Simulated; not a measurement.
# Geometry relaxation of WH6Cl2O (part 1 of 2)

System: WH6Cl2O.
Method: RKS B3LYP/def2-SVP.

The input holds or restrains some coordinates. It belongs to a series of runs on one base structure; here: pulled along the bonds that form and break, towards end B.

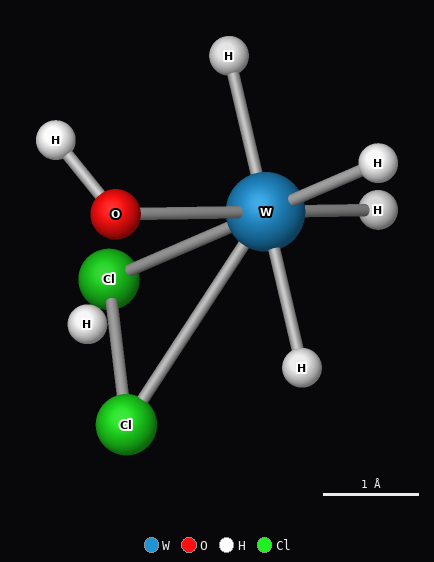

Fig. 1: The structure as given in the input (ball-and-stick view, seen at a tilt). Sticks mark near contacts.

### Input
```yaml
crystal:
  periodic: [false, false, false]
  atoms:
    - { symbol: W, position_ang: [0.0, 0.0, 0.0] }
    - { symbol: O, position_ang: [0.0, 0.0, 2.29] }
    - { symbol: H, position_ang: [-0.9095, -0.2814, 2.6271] }
    - { symbol: H, position_ang: [1.72, 0.0, 0.0] }
    - { symbol: H, position_ang: [0.0, 1.72, 0.0] }
    - { symbol: H, position_ang: [-1.72, 0.0, 0.0] }
    - { symbol: Cl, position_ang: [0.0, -2.39, 0.0] }
    - { symbol: H, position_ang: [0.0, 0.0, -1.72] }
    - { symbol: Cl, position_ang: [1.7619, -1.8472, 0.8482] }
    - { symbol: H, position_ang: [0.9162, -0.9605, 2.0562] }
basis:
  gaussian: { orbitals: def2-SVP }
hamiltonian:
  xc: b3lyp
relax:
  f_tol: 0.15
  max_steps: 25
  restrain:
    - { distance: [0, 8], at: 2.39, k: 30.0 }
    - { distance: [9, 1], at: 1.01, k: 30.0 }
    - { distance: [0, 1], at: 3.14, k: 30.0 }
    - { distance: [9, 8], at: 2.57, k: 30.0 }
```

Launched with:
```bash
dft run input.yaml --threads 2 --pin off --max-ram 3072MiB --backend cpu --events-out ev --progress --plain --runs-dir out
```

### Log
```
The last accepted step is kept in [file] (removed where the run ends without a failure and the disk answers)
Engine: dft, aarch64-unknown-linux-gnu
Functional definition: B3LYP
  parameter a0 = 0.2
  parameter ax = 0.72
  parameter ac = 0.81
  exchange = (1 - a0 - ax)*slater_x + ax*b88_x + a0*exact_x
  correlation = (1 - ac)*vwn_rpa_c + ac*lyp_c
1170 factors; integrals over basis functions are off by at most 3.7e-4 eV
mean field evaluation 1: about -28982.9633 eV, gradient 7.2e1 eV
mean field evaluation 2: about -28906.4465 eV, gradient 1.8e2 eV
mean field evaluation 4: about -28980.4883 eV, gradient 8.2e1 eV
mean field evaluation 8: about -28998.9272 eV, gradient 1.3e0 eV
mean field evaluation 16: about -28998.9942 eV, gradient 1.5e-2 eV
mean field evaluation 32: about -28997.4966 eV, gradient 1.8e1 eV
mean field -28998.99419544 eV, -1065.6933804582 hartree, gradient 2.1e-5 eV, S^2 0.000000; 2 other end points of the search recorded, 0 dependent functions left out
the calculation of the forces begins
reference -28998.99450215 eV, -1065.6933917297 hartree; 31, 31 occupied and 81, 81 virtual orbitals, 1170 factors
relax step   1: F+E_penalty+E_count = -28998.99419544 eV  Δ(F+E_penalty+E_count) = +0.000e0 eV  max|allowed force component| = 8.066e0 eV/Å  E_restraint = 24.71946210 eV  max|allowed force component, restraints' pulls added| = 2.263e1 eV/Å  Δτ_max = 0.0000 Å  (63 SCF iters, accepted)
  distance W 0 - Cl 8 = 2.6900 Å
  distance H 9 - O 1 = 1.3478 Å
  distance W 0 - O 1 = 2.2900 Å
  distance H 9 - Cl 8 = 1.7207 Å
these checks for a lower state are left out or cut short: starts, cluster_reference, orbital_swaps, neighbouring_geometries, increment
1170 factors; integrals over basis functions are off by at most 5.2e-4 eV
mean field -29000.98470004 eV, -1065.7665301531 hartree, gradient 2.6e-5 eV, S^2 0.000000; 0 other end points of the search recorded, 0 dependent functions left out
[... from here on the field's lines of each further geometry are left out, up to the last ...]
relax step   2: F+E_penalty+E_count = -29000.98470004 eV  Δ(F+E_penalty+E_count) = -1.991e0 eV  max|allowed force component| = 7.485e0 eV/Å  E_restraint = 11.02061977 eV  max|allowed force component, restraints' pulls added| = 1.469e1 eV/Å  Δτ_max = 0.1949 Å  (56 SCF iters, accepted)
relax step   3: F+E_penalty+E_count = -29002.91722098 eV  Δ(F+E_penalty+E_count) = -1.933e0 eV  max|allowed force component| = 6.442e0 eV/Å  E_restraint = 3.29407707 eV  max|allowed force component, restraints' pulls added| = 9.200e0 eV/Å  Δτ_max = 0.1939 Å  (52 SCF iters, accepted)
relax step   4: F+E_penalty+E_count = -29004.91261114 eV  Δ(F+E_penalty+E_count) = -1.995e0 eV  max|allowed force component| = 3.341e0 eV/Å  E_restraint = 0.36115036 eV  max|allowed force component, restraints' pulls added| = 3.341e0 eV/Å  Δτ_max = 0.1950 Å  (45 SCF iters, accepted)
relax step   5: F+E_penalty+E_count = -29006.39106633 eV  Δ(F+E_penalty+E_count) = -1.478e0 eV  max|allowed force component| = 1.467e0 eV/Å  E_restraint = 0.03494182 eV  max|allowed force component, restraints' pulls added| = 1.467e0 eV/Å  Δτ_max = 0.1947 Å  (42 SCF iters, accepted)
relax step   6: F+E_penalty+E_count = -29007.16898017 eV  Δ(F+E_penalty+E_count) = -7.779e-1 eV  max|allowed force component| = 7.629e-1 eV/Å  E_restraint = 0.01286359 eV  max|allowed force component, restraints' pulls added| = 7.629e-1 eV/Å  Δτ_max = 0.1949 Å  (41 SCF iters, accepted)
relax step   7: F+E_penalty+E_count = -29007.47545355 eV  Δ(F+E_penalty+E_count) = -3.065e-1 eV  max|allowed force component| = 1.018e0 eV/Å  E_restraint = 0.00822252 eV  max|allowed force component, restraints' pulls added| = 5.404e-1 eV/Å  Δτ_max = 0.1948 Å  (40 SCF iters, accepted)
relax step   8: F+E_penalty+E_count = -29007.55119301 eV  Δ(F+E_penalty+E_count) = -7.574e-2 eV  max|allowed force component| = 1.536e0 eV/Å  E_restraint = 0.00993271 eV  max|allowed force component, restraints' pulls added| = 1.131e0 eV/Å  Δτ_max = 0.1938 Å  (35 SCF iters, accepted)
relax step   9: F+E_penalty+E_count = -29007.71910469 eV  Δ(F+E_penalty+E_count) = -1.679e-1 eV  max|allowed force component| = 1.394e0 eV/Å  E_restraint = 0.00852718 eV  max|allowed force component, restraints' pulls added| = 9.741e-1 eV/Å  Δτ_max = 0.1996 Å  (39 SCF iters, accepted)
relax step  10: F+E_penalty+E_count = -29007.94399436 eV  Δ(F+E_penalty+E_count) = -2.249e-1 eV  max|allowed force component| = 1.642e0 eV/Å  E_restraint = 0.00742256 eV  max|allowed force component, restraints' pulls added| = 1.304e0 eV/Å  Δτ_max = 0.1952 Å  (39 SCF iters, accepted)
relax step  11: F+E_penalty+E_count = -29008.24378371 eV  Δ(F+E_penalty+E_count) = -2.998e-1 eV  max|allowed force component| = 1.578e0 eV/Å  E_restraint = 0.01173317 eV  max|allowed force component, restraints' pulls added| = 1.242e0 eV/Å  Δτ_max = 0.1950 Å  (34 SCF iters, accepted)
relax step  12: F+E_penalty+E_count = -29008.54700987 eV  Δ(F+E_penalty+E_count) = -3.032e-1 eV  max|allowed force component| = 8.126e-1 eV/Å  E_restraint = 0.01865062 eV  max|allowed force component, restraints' pulls added| = 7.597e-1 eV/Å  Δτ_max = 0.1955 Å  (38 SCF iters, accepted)
relax step  13: F+E_penalty+E_count = -29008.74350740 eV  Δ(F+E_penalty+E_count) = -1.965e-1 eV  max|allowed force component| = 6.959e-1 eV/Å  E_restraint = 0.01979063 eV  max|allowed force component, restraints' pulls added| = 1.968e-1 eV/Å  Δτ_max = 0.2000 Å  (37 SCF iters, accepted)
relax step  14: F+E_penalty+E_count = -29008.82074057 eV  Δ(F+E_penalty+E_count) = -7.723e-2 eV  max|allowed force component| = 7.532e-1 eV/Å  E_restraint = 0.01858134 eV  max|allowed force component, restraints' pulls added| = 2.009e-1 eV/Å  Δτ_max = 0.2000 Å  (33 SCF iters, accepted)
relax step  15: F+E_penalty+E_count = -29008.88010302 eV  Δ(F+E_penalty+E_count) = -5.936e-2 eV  max|allowed force component| = 7.388e-1 eV/Å  E_restraint = 0.01817191 eV  max|allowed force component, restraints' pulls added| = 1.591e-1 eV/Å  Δτ_max = 0.1998 Å  (38 SCF iters, accepted)
relax step  16: F+E_penalty+E_count = -29008.88731518 eV  Δ(F+E_penalty+E_count) = -7.212e-3 eV  max|allowed force component| = 9.208e-1 eV/Å  E_restraint = 0.01675098 eV  max|allowed force component, restraints' pulls added| = 3.050e-1 eV/Å  Δτ_max = 0.1901 Å  (34 SCF iters, accepted)
relax step  17: F+E_penalty+E_count = -29008.83639161 eV  Δ(F+E_penalty+E_count) = +5.092e-2 eV  max|allowed force component| = 2.220e0 eV/Å  E_restraint = 0.01200375 eV  max|allowed force component, restraints' pulls added| = 2.109e0 eV/Å  Δτ_max = 0.1908 Å  (33 SCF iters, rejected (line search))
the calculation of the forces begins
reference -29008.90670805 eV, -1066.0576585775 hartree; 31, 31 occupied and 81, 81 virtual orbitals, 1166 factors
relax step  18: F+E_penalty+E_count = -29008.90639457 eV  Δ(F+E_penalty+E_count) = -1.908e-2 eV  max|allowed force component| = 7.681e-1 eV/Å  E_restraint = 0.01881574 eV  max|allowed force component, restraints' pulls added| = 9.761e-2 eV/Å  Δτ_max = 0.0700 Å  (34 SCF iters, accepted)
```

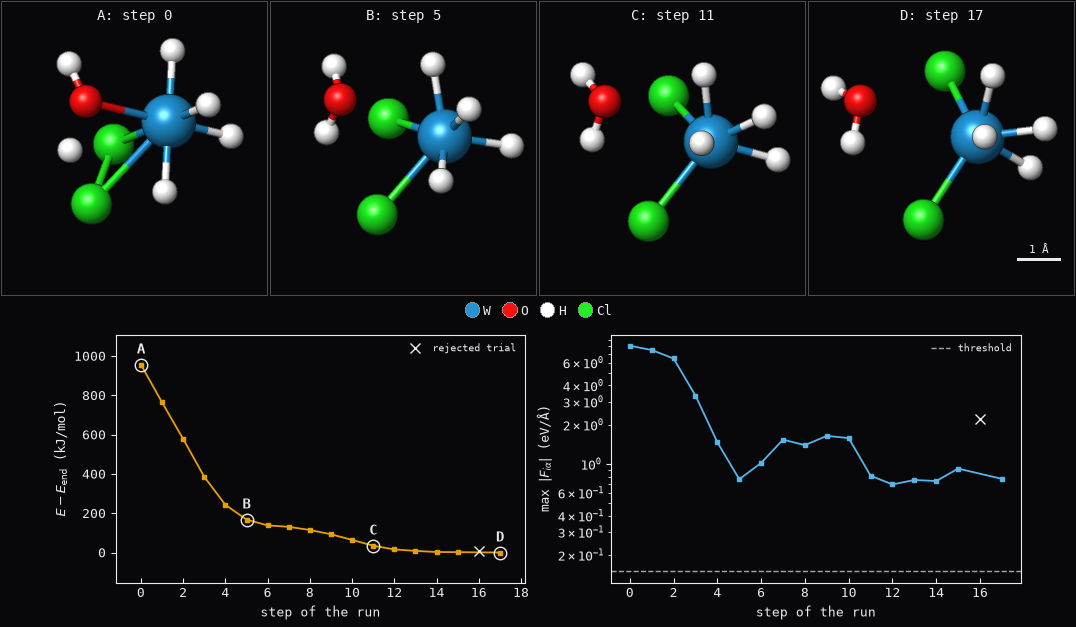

Fig. 2: Frames of the restrained relaxation (ball-and-stick view, seen at a tilt) above the curves, on which the letters mark them (the first geometry is step 0 here and step 1 in the log).

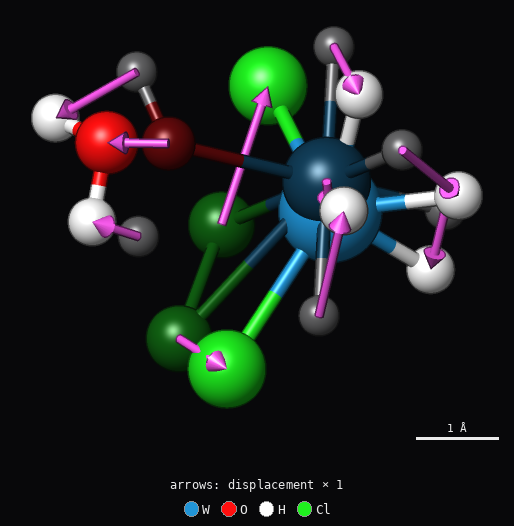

Fig. 3: Start (faint) and end (solid) with the displacements as pink arrows, at true length (ball-and-stick view, seen at a tilt). The two geometries are laid on each other by the best rigid fit. After 17 geometry steps the energy has fallen by 956.4 kJ/mol. The largest force component goes from 8.1 to 0.77 eV/Å. The line search rejected the trial step at point 16 (counted from 0) and went back. Cl7 moves most after the best rigid fit: 1.79 Å. Largest moves by element: Cl 1.79 Å, H 1.52 Å, O 0.79 Å, W 0.53 Å. Among the contacts that change: Cl7–Cl9 2.029 → 4.061 Å, W1–O2 2.290 → 3.127 Å, O2–H10 1.348 → 0.986 Å, W1–Cl9 2.690 → 2.368 Å. New bonds form: O2–H10 (1.35 → 0.99 Å). Bonds break: Cl7–Cl9 (2.03 → 4.06 Å), W1–O2 (2.29 → 3.13 Å). Among the angles that change: H4–W1–H6 180.0° → 60.1°, Cl7–W1–Cl9 46.6° → 121.2°, H5–W1–Cl7 180.0° → 117.4°. (Atoms are counted from 1 in the order of the input.)

```
  distance W 0 - Cl 8 = 2.3675 Å
  distance H 9 - O 1 = 0.9858 Å
  distance W 0 - O 1 = 3.1274 Å
  distance H 9 - Cl 8 = 2.5726 Å
1166 factors; integrals over basis functions are off by at most 9.1e-4 eV
mean field -29008.90639457 eV, -1066.0576470574 hartree, gradient 1.4e-5 eV, S^2 0.000000; 1 other end points of the search recorded, 0 dependent functions left out
the calculation of the forces begins
reference -29008.90670805 eV, -1066.0576585775 hartree; 31, 31 occupied and 81, 81 virtual orbitals, 1166 factors
Total energy: -29008.90670805 eV, -1066.0576585775 hartree
Atom 0 at     0.226858    -0.386124    -0.304283 Å, force     0.513082    -0.299131     0.574886 eV/Å
Atom 1 at    -0.037636    -0.564397     2.806854 Å, force     0.768148    -0.124410    -0.387798 eV/Å
Atom 2 at    -0.482119    -1.381608     3.074179 Å, force    -0.007223    -0.024429    -0.020254 eV/Å
Atom 3 at     0.696992     1.073913     0.360691 Å, force     0.028801     0.034627     0.025496 eV/Å
Atom 4 at     0.119003     0.930989    -1.329113 Å, force     0.005927     0.007970    -0.008609 eV/Å
Atom 5 at    -0.919891     0.765422     0.067130 Å, force    -0.010367     0.007099     0.010517 eV/Å
Atom 6 at    -1.630748    -1.716180    -0.094868 Å, force    -0.001241     0.012879     0.017098 eV/Å
Atom 7 at     0.575961    -0.664156    -1.934557 Å, force    -0.002948     0.015079     0.010270 eV/Å
Atom 8 at     2.300184    -1.018569     0.647843 Å, force    -0.548527     0.195216    -0.289443 eV/Å
Atom 9 at     0.919996    -0.798390     2.807625 Å, force    -0.745652     0.175099     0.067835 eV/Å
Dipole moment:     0.039007    -0.345988     0.230987 e Å
```

### Trajectory as extended XYZ (Å, eV, eV/Å), 18 frames, from step=1 to step=18
```
10
Properties=species:S:1:pos:R:3:forces:R:3 step=1 energy=-28998.99419
W     0.0000    0.0000    0.0000   -0.1182  -4.2212   1.0082
O     0.0000    0.0000    2.2900    0.7865  -2.5828  -1.1090
H    -0.9095   -0.2814    2.6271    1.7204   0.1530  -0.2957
H     1.7200    0.0000    0.0000    1.6238   3.2339  -0.9587
H     0.0000    1.7200    0.0000    0.0363   0.0928  -0.3761
H    -1.7200    0.0000    0.0000   -1.2609   1.8099   0.1554
Cl    0.0000   -2.3900    0.0000   -8.0658  -2.5204  -4.2502
H     0.0000    0.0000   -1.7200    0.1511   0.1976   0.0810
Cl    1.7619   -1.8472    0.8482    7.4631   1.7592   4.6956
H     0.9162   -0.9605    2.0562   -2.3361   2.0781   1.0494
10
Properties=species:S:1:pos:R:3:forces:R:3 step=2 energy=-29000.98470
W     0.0473   -0.0891   -0.1197    0.4976  -3.5881   1.3858
O     0.0319   -0.0293    2.4403    2.1120  -2.1493  -1.9323
H    -0.9069   -0.2858    2.6313    1.2696  -0.4974  -0.0816
H     1.7403    0.0341   -0.0117    1.1324   3.1902   0.2010
H     0.0008    1.7134   -0.0051   -0.1738  -0.8658  -0.1614
H    -1.7286    0.0188    0.0007    0.1353   1.3502   0.8944
Cl   -0.0674   -2.4181   -0.0393   -7.4855  -2.5338  -3.0914
H     0.0019    0.0014   -1.7293    0.1749   0.3157  -1.6986
Cl    1.8403   -1.8521    0.7564    5.5676   2.2783   2.7897
H     0.8090   -0.8524    2.1779   -3.2300   2.5000   1.6944
```

Cost: the B3LYP/def2-SVP relaxation behind this (10 atoms in its input) needed 73 s of wall time on 2 threads of Arm Neoverse V2, with a peak memory of 0.26 GiB. The host was shared, and the program was a development build.
